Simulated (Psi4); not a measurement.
**DSD-PBEP86/def2-SVP (density fitting for correlation) run of Si2H2OF2 (SMILES F[Si]1(F)O[SiH2]1)**

What is the vertical ionisation energy of Si2H2OF2 at DSD-PBEP86/def2-SVP (density fitting for correlation)? 

The results are computed with Psi4 1.11.

1 further run of the same task is left out (set aside as unsound or not needed). Runs told in other sessions of the task aren't counted.

## (1) The molecule

Si2H2OF2: 7 atoms, total charge 0, spin state singlet. SMILES: `F[Si]1(F)O[SiH2]1`. The coordinates come from a PBE0-D4/def2-TZVP relaxation.

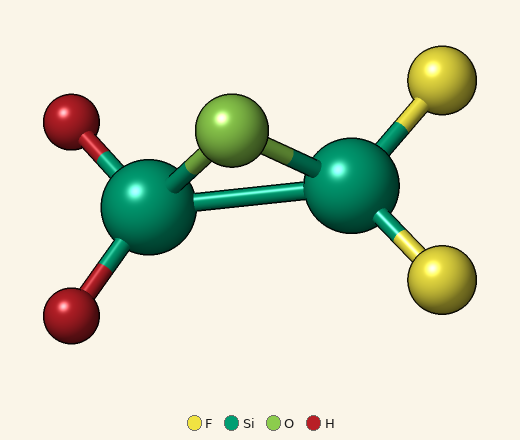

The structure, seen from a chosen angle (fluorine yellow, silicon teal, oxygen green, hydrogen red).

## (2) A single-point energy at DSD-PBEP86/def2-SVP (density fitting for correlation)

f2h2osi2.xyz reads:

```xyz
7
F2H2OSi2
F      0.424200    -1.612100     1.693800
Si     0.037900    -1.026000     0.280100
F     -0.194200    -2.288000    -0.639100
O      1.103500     0.077900    -0.322100
Si    -0.304800     1.058600    -0.232800
H     -0.202300     2.188800     0.720000
H     -0.802800     1.532800    -1.545500
```

f2h2osi2_ase.py reads:

```python
import numpy as np
from ase.calculators.psi4 import Psi4
from ase.io import read

atoms = read('f2h2osi2.xyz')
calc = Psi4(atoms=atoms, method='dsd-pbep86', basis='def2-SVP', memory='2200MB', num_threads=1, charge=0, multiplicity=1, label='psi4-calc')
calc.psi4.set_options({'puream': True, 'e_convergence': 1e-09, 'd_convergence': 1e-08, 'scf_type': 'pk', 'dft_radial_points': 99, 'dft_spherical_points': 590, 'num_frozen_docc': 13})
atoms.calc = calc

print(f'energy: {atoms.get_potential_energy():.6f} eV')
```

Launch:

```sh
$ python f2h2osi2_ase.py
```

psi4-calc.dat:

```text
[...]
  Running in c1 symmetry.
[...]
  Nuclear repulsion =  309.676526440965517
[...]
  Multiplicity = 1
[...]
  Nalpha       = 28
  Nbeta        = 28
[...]
    Number of basis functions: 88
[...]
   @RKS iter   1:  -853.26746932707738   -5.12805e-01   6.86065e-03 DIIS/ADIIS
[...]
   @RKS iter  11:  -853.40997558334971   -8.64020e-12   4.59819e-09 DIIS
[...]
    Orbital Energies [Eh]
    ---------------------
    Doubly Occupied:
       1A    -67.944518     2A    -67.884662     3A    -25.745830
       4A    -25.745822     5A    -20.073534     6A     -5.941403
       7A     -5.891421     8A     -4.137431     9A     -4.137280
      10A     -4.135060    11A     -4.086429    12A     -4.084830
      13A     -4.083815    14A     -1.469128    15A     -1.446336
      16A     -1.225304    17A     -0.727080    18A     -0.683549
      19A     -0.661479    20A     -0.639420    21A     -0.624606
      22A     -0.600649    23A     -0.585618    24A     -0.574940
      25A     -0.523504    26A     -0.516847    27A     -0.439181
      28A     -0.351954
[...]
  @RKS Final Energy:  -853.40997558334971
   => Energetics <=
    Nuclear Repulsion Energy =            309.6765264409655174
    One-Electron Energy =               -1801.6531643490948227
    Two-Electron Energy =                 659.0828851093139065
    DFT Exchange-Correlation Energy =     -20.5162227845343246
    Empirical Dispersion Energy =           0.0000000000000000
    VV10 Nonlocal Energy =                  0.0000000000000000
    Total Energy =                       -853.4099755833497056
[...]
 Multipole Moments:
 ------------------------------------------------------------------------------------
     Multipole            Electronic (a.u.)      Nuclear  (a.u.)        Total (a.u.)
 ------------------------------------------------------------------------------------
 L = 1.  Multiply by 2.5417464519 to convert [e a0] to [Debye]
 Dipole X            :          0.4181972           -1.1641693           -0.7459721
 Dipole Y            :         -6.3843348            7.1914608            0.8071259
 Dipole Z            :          1.7384051           -1.7743852           -0.0359801
 Magnitude           :                                                    1.0996459
[...]
```

Standard output:

```text
energy: -23232.969687 eV
```

Wall time 9 s (1 thread of Intel Xeon 6975P-C (Granite Rapids), shared host); peak memory 1.1 GiB.

## (3) The doublet cation

calc.dat reads:

```
memory 2.2 GB

molecule geom {
  1 2
  F      0.424200    -1.612100     1.693800
  Si     0.037900    -1.026000     0.280100
  F     -0.194200    -2.288000    -0.639100
  O      1.103500     0.077900    -0.322100
  Si    -0.304800     1.058600    -0.232800
  H     -0.202300     2.188800     0.720000
  H     -0.802800     1.532800    -1.545500
  units angstrom
  symmetry c1
}

set {
  basis                def2-SVP
  reference            uks
  puream               true
  e_convergence        1e-09
  d_convergence        1e-08
  scf_type             pk
  dft_radial_points    99
  dft_spherical_points 590
  num_frozen_docc      13
  maxiter              100
}

e = energy("dsd-pbep86")
print_variables()
```

Launch:

```sh
$ psi4 calc.dat calc.out -n 1
```

calc.out:

```text
[...]
  Running in c1 symmetry.
[...]
  Nuclear repulsion =  309.676526440965517
[...]
  Multiplicity = 2
[...]
  Nalpha       = 28
  Nbeta        = 27
[...]
    Number of basis functions: 88
[...]
   @UKS iter   1:  -852.90211989782563   -1.47455e-01   6.48979e-03 ADIIS/DIIS
[...]
   @UKS iter  15:  -853.05159600794252   -7.84439e-12   8.67856e-09 DIIS
[...]
   @S^2 Observed:                7.617791664E-01
[...]
    Orbital Energies [Eh]
    ---------------------
    Alpha Occupied:
       1A    -68.214517     2A    -68.150611     3A    -25.962411
       4A    -25.962402     5A    -20.384202     6A     -6.211242
       7A     -6.158776     8A     -4.408921     9A     -4.405513
      10A     -4.405244    11A     -4.356251    12A     -4.351406
      13A     -4.348528    14A     -1.682124    15A     -1.658216
      16A     -1.532047    17A     -0.980702    18A     -0.940213
      19A     -0.880781    20A     -0.873816    21A     -0.839294
      22A     -0.826589    23A     -0.813387    24A     -0.799684
      25A     -0.789710    26A     -0.773795    27A     -0.682686
      28A     -0.664743
    Alpha Virtual:
[...]
  @UKS Final Energy:  -853.05159600794252
   => Energetics <=
    Nuclear Repulsion Energy =            309.6765264409655174
    One-Electron Energy =               -1787.7827223284439242
    Two-Electron Energy =                 645.4673973942898328
    DFT Exchange-Correlation Energy =     -20.4127975147539757
    Empirical Dispersion Energy =           0.0000000000000000
    VV10 Nonlocal Energy =                  0.0000000000000000
    Total Energy =                       -853.0515960079425213
  UHF NO Occupations:
  HONO-2 :   26  A 1.9997234
  HONO-1 :   27  A 1.9948747
[...]
 Multipole Moments:
 ------------------------------------------------------------------------------------
     Multipole            Electronic (a.u.)      Nuclear  (a.u.)        Total (a.u.)
 ------------------------------------------------------------------------------------
 L = 1.  Multiply by 2.5417464519 to convert [e a0] to [Debye]
 Dipole X            :         -0.1277211           -1.1641693           -1.2918904
 Dipole Y            :         -4.9388148            7.1914608            2.2526460
 Dipole Z            :          1.4643622           -1.7743852           -0.3100230
 Magnitude           :                                                    2.6152455
[...]
```

Run time: 14 s. Hardware: 1 thread of Intel Xeon 6975P-C (Granite Rapids), shared host; peak memory 1.1 GiB.

## (4) What came out

Level: DSD-PBEP86/def2-SVP (density fitting for correlation), 13 core orbitals frozen.

| quantity | value |
| --- | --- |
| singlet Si2H2OF2: total energy | -853.79590 Eh |
| singlet Si2H2OF2: HOMO energy (SCF part's orbitals) | -9.58 eV |
| singlet Si2H2OF2: LUMO energy (SCF part's orbitals) | 0.73 eV |
| singlet Si2H2OF2: HOMO–LUMO gap (SCF part's orbitals) | 10.30 eV |
| doublet cation: total energy | -853.43108 Eh |
| doublet cation: HOMO energy (SCF part's orbitals) (highest over α and β) | -18.09 eV |
| doublet cation: LUMO energy (SCF part's orbitals) (lowest over α and β) | -9.90 eV |
| doublet cation: ⟨S²⟩ | 0.762 |
| vertical ionisation energy (to the doublet cation) | 9.927 eV |

What this shows: Removing an electron at fixed nuclei costs 9.93 eV (958 kJ/mol). The negative HOMO energy of the first species, 9.58 eV, lies 0.35 eV below that difference.
